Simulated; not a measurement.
AlSiH₅SOCl₂: several calculations on one system

### Relaxation

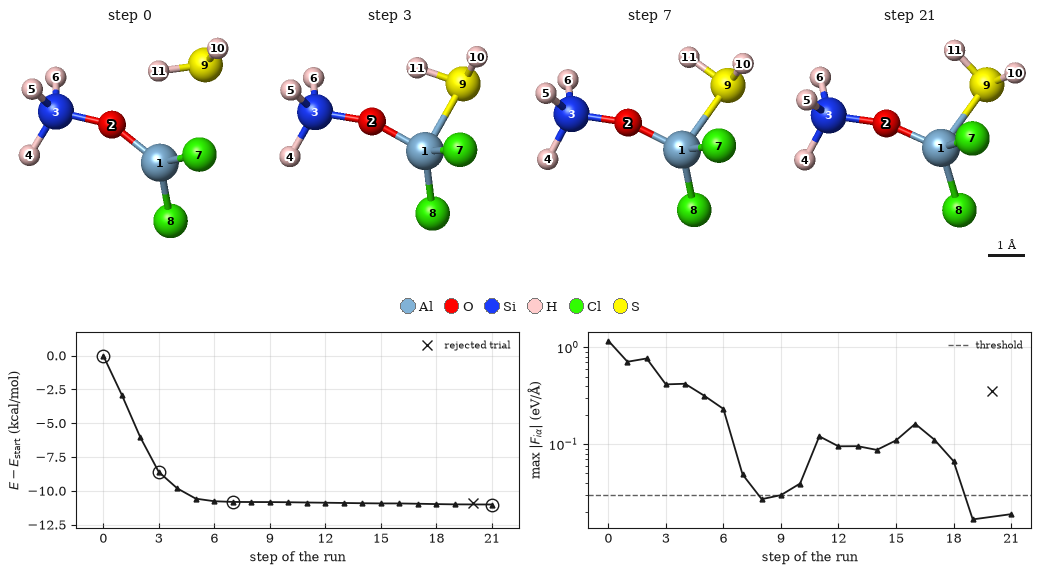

Frames of a relaxation of AlSiH5SOCl2, marked on the history of the run. The picture is a ball-and-stick view, seen at a tilt.

The run was meant to prepare an end point of a later path (reaction) calculation, from a guessed geometry; whether the relaxed structure still is that end point isn't judged here.

All numbers below come from an electronic-structure code, RKS B3LYP-D4/def2-SVP.

Input
```yaml
crystal:
  periodic: [false, false, false]
  atoms:
    - { symbol: Al, position_ang: [-0.108068, -0.101139, 0.062097] }
    - { symbol: O, position_ang: [-0.55716, -0.156711, 1.745511] }
    - { symbol: Si, position_ang: [-1.435338, -0.688775, 3.049855] }
    - { symbol: H, position_ang: [-2.529507, -1.603403, 2.611334] }
    - { symbol: H, position_ang: [-0.544663, -1.412944, 3.99995] }
    - { symbol: H, position_ang: [-2.028777, 0.490989, 3.743891] }
    - { symbol: Cl, position_ang: [1.907459, -0.298913, -0.449464] }
    - { symbol: Cl, position_ang: [-1.596327, -0.109071, -1.401795] }
    - { symbol: S, position_ang: [0.111805, 3.13332, 1.235316] }
    - { symbol: H, position_ang: [1.436304, 2.900953, 1.387225] }
    - { symbol: H, position_ang: [-0.217128, 2.018494, 1.98288] }
basis:
  gaussian: { orbitals: def2-SVP }
hamiltonian:
  xc: b3lyp
  dispersion: d4
relax:
  f_tol: 0.03
  max_steps: 50
output:
  orbitals: {}
```

Command:
```bash
dft run input.yaml --threads 4 --pin off --max-ram 5120MiB --backend cpu --events-out ev --progress --plain --runs-dir out
```

### Describe the path.

The energy falls by 11.0 kcal/mol in 20 accepted moves (21 points after the start). The largest force component goes from 1.2 to 0.019 eV/Å. The line search rejected the trial step at point 20 of the run, counted from 0. The forces were under the threshold at step 8 (counted from 0), but the run went on from there. The atom that moves furthest after the best rigid fit is H10 (0.85 Å). By element the largest moves are H 0.85 Å, S 0.58 Å, Cl 0.50 Å, Al 0.47 Å, O 0.24 Å, Si 0.23 Å. Among the contacts that change: Al1–S9 3.448 → 2.535 Å, Al1–O2 1.743 → 1.702 Å, Al1–Cl7 2.089 → 2.122 Å, S9–H11 1.382 → 1.355 Å. New bonds form, among them: Al1–S9 (3.45 → 2.53 Å). Bond angles that change, for instance: Al1–O2–Si3 154.9° → 163.9°, Cl7–Al1–Cl8 121.1° → 116.9°. Cost: 51 s on 4 threads of AMD EPYC 7B13 (Zen 3), with other jobs on the host, peak memory 0.39 GiB. From step 0 to 3: S9 moves most (0.58 Å), energy −8.60 kcal/mol. From step 3 to 7: H11 moves most (0.50 Å), energy −2.21 kcal/mol. From step 7 to 21: H10 moves most (0.47 Å), energy −0.19 kcal/mol.

Limits of the set-up: the start holds two separate molecules, 2.2 Å apart at their closest, whose relative position is a soft coordinate.

### Relaxation

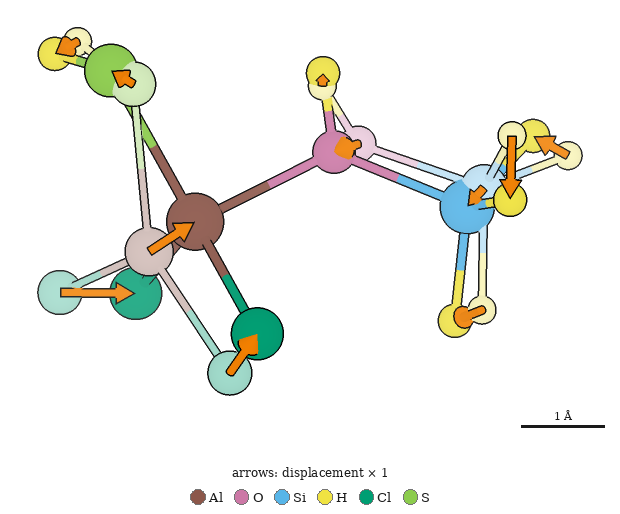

This is a relaxation of AlSiH5SOCl2. The starting structure is drawn faded, the final one solid; orange arrows show the displacements, at their true length. The two geometries are superimposed by the best rigid fit.

A ball-and-stick model, seen face on.

The run was meant to prepare an end point of a later path (reaction) calculation, from a guessed geometry; whether the relaxed structure still is that end point isn't judged here.

All numbers below come from an electronic-structure code, RKS B3LYP-D4/def2-SVP.

Input
```yaml
crystal:
  periodic: [false, false, false]
  atoms:
    - { symbol: Al, position_ang: [0.083558, 0.750363, -0.312884] }
    - { symbol: O, position_ang: [-0.123914, 0.081492, 2.56631] }
    - { symbol: Si, position_ang: [-1.488012, -0.627274, 3.257252] }
    - { symbol: H, position_ang: [-2.09903, -1.55393, 2.269529] }
    - { symbol: H, position_ang: [-1.092021, -1.394484, 4.470722] }
    - { symbol: H, position_ang: [-2.459198, 0.43947, 3.635423] }
    - { symbol: Cl, position_ang: [1.812374, -0.160636, -1.067701] }
    - { symbol: Cl, position_ang: [-1.822226, 0.007918, -0.759801] }
    - { symbol: S, position_ang: [0.169831, 2.778248, 0.638689] }
    - { symbol: H, position_ang: [1.524855, 2.785318, 0.687291] }
    - { symbol: H, position_ang: [-0.067619, 1.066313, 2.581971] }
basis:
  gaussian: { orbitals: def2-SVP }
hamiltonian:
  xc: b3lyp
  dispersion: d4
relax:
  f_tol: 0.03
  max_steps: 50
```

Launched with:
```bash
dft run input.yaml --threads 4 --pin off --max-ram 5120MiB --backend cpu --events-out ev --progress --plain --runs-dir out
```

**What did the optimiser do to the structure, and how much energy did it gain?**

The energy falls by 86.4 kJ/mol in 12 accepted moves (13 points after the start). The largest force component goes from 0.8 to 0.028 eV/Å. The line search rejected the trial step at point 11 of the run, counted from 0. The atom that moves furthest after the best rigid fit is Cl7 (0.92 Å). By element the largest moves are Cl 0.92 Å, H 0.78 Å, Al 0.67 Å, O 0.52 Å, S 0.34 Å, Si 0.31 Å. Among the contacts that change: Al1–O2 2.963 → 1.940 Å, Al1–Si3 4.137 → 3.325 Å, O2–Si3 1.685 → 1.741 Å, Al1–Cl8 2.094 → 2.135 Å. New bonds form, among them: Al1–O2 (2.96 → 1.94 Å). Bond angles that change, for instance: Cl7–Al1–Cl8 121.3° → 116.2°, O2–Si3–H5 109.6° → 105.3°, O2–Si3–H4 108.8° → 104.6°. Among other motions, groups turn about O2–Si3 by about 60°. Cost: 35 s on 4 threads of AMD EPYC 7B13 (Zen 3), on a shared host, peak memory 0.39 GiB.

Limits of the set-up: the start holds two separate molecules, 2.6 Å apart at their closest, whose relative position is a soft coordinate.

### Path

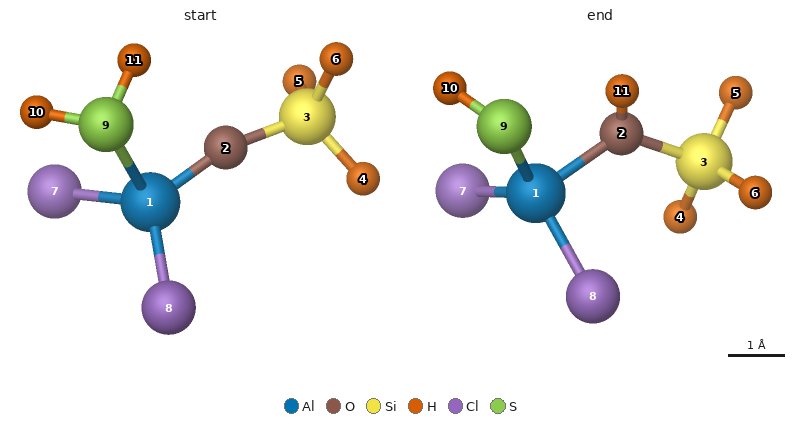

The two relaxed end points of a path for AlSiH5SOCl2. Style: ball-and-stick. Shown at a tilt.

These are results of an electronic-structure code, RKS B3LYP-D4/def2-SVP, not measurements.

Run with 9 movable images; climbing image; force threshold 0.03 eV/Å; iteration limit 60.

Start:
```xyz
11

Al   -0.1022    0.2629    0.3498
O    -0.7526   -0.1347    1.8718
Si   -1.5426   -0.8810    3.1097
H    -2.6562   -1.7370    2.6044
H    -0.6012   -1.7331    3.8945
H    -2.1148    0.1523    4.0259
Cl    1.9597   -0.1300    0.0379
Cl   -1.3594    0.1795   -1.3448
S     0.0355    2.7582    0.7738
H     1.3673    2.8391    0.5351
H     0.2051    2.5965    2.1087
```

End:
```xyz
11

Al   -0.0868    0.7662    0.3180
O    -0.3668    0.4277    2.2075
Si   -1.4350   -0.7153    2.9725
H    -1.3284   -1.9346    2.1480
H    -0.8938   -0.9027    4.3419
H    -2.7993   -0.1416    3.0156
Cl    1.5032   -0.5216   -0.2421
Cl   -2.0310    0.2244   -0.3790
S     0.3491    2.9377    0.4898
H     1.6899    2.7634    0.4388
H    -0.1626    1.2691    2.6557
```

### What barrier does the band find between them, and by what path?

The energy climbs by 39.8 kJ/mol to image 5 and then falls by 45.6 kJ/mol, so the end point sits at −5.8 kJ/mol. A hydrogen atom shifts from one atom to another. Breaking: S9–H11 (1.36 → 1.61 at the top → 2.78 Å). Forming: O2–H11 (2.90 → 1.30 at the top → 0.97 Å). The band converged in 31 iterations. The largest component of the band force went from 16 to 0.028 eV/Å. The climbing image converged on the top of the path. Its vibrational analysis gives one imaginary mode (1011i cm⁻¹), as a transition state must have.

Energies of the converged images:

```json
{"image": "0", "path (Å)": "0.00", "E (kJ/mol)": "0.0"}
{"image": "1", "path (Å)": "0.50", "E (kJ/mol)": "0.3"}
{"image": "2", "path (Å)": "1.00", "E (kJ/mol)": "0.5"}
{"image": "3", "path (Å)": "1.49", "E (kJ/mol)": "2.8"}
{"image": "4", "path (Å)": "1.99", "E (kJ/mol)": "14.7"}
{"image": "5", "path (Å)": "2.49", "E (kJ/mol)": "39.8"}
{"image": "6", "path (Å)": "3.26", "E (kJ/mol)": "1.3"}
{"image": "7", "path (Å)": "4.04", "E (kJ/mol)": "-4.3"}
{"image": "8", "path (Å)": "4.81", "E (kJ/mol)": "-4.5"}
{"image": "9", "path (Å)": "5.59", "E (kJ/mol)": "-5.0"}
{"image": "10", "path (Å)": "6.36", "E (kJ/mol)": "-5.8"}
```

The geometry at the top of the path:

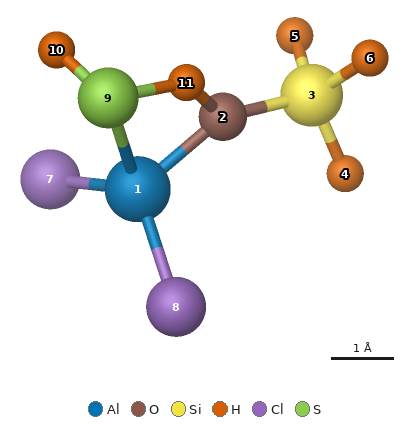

The run took 9.1 min on 4 threads of AMD EPYC 7B13 (Zen 3), on a shared host, peak memory 0.4 GiB.
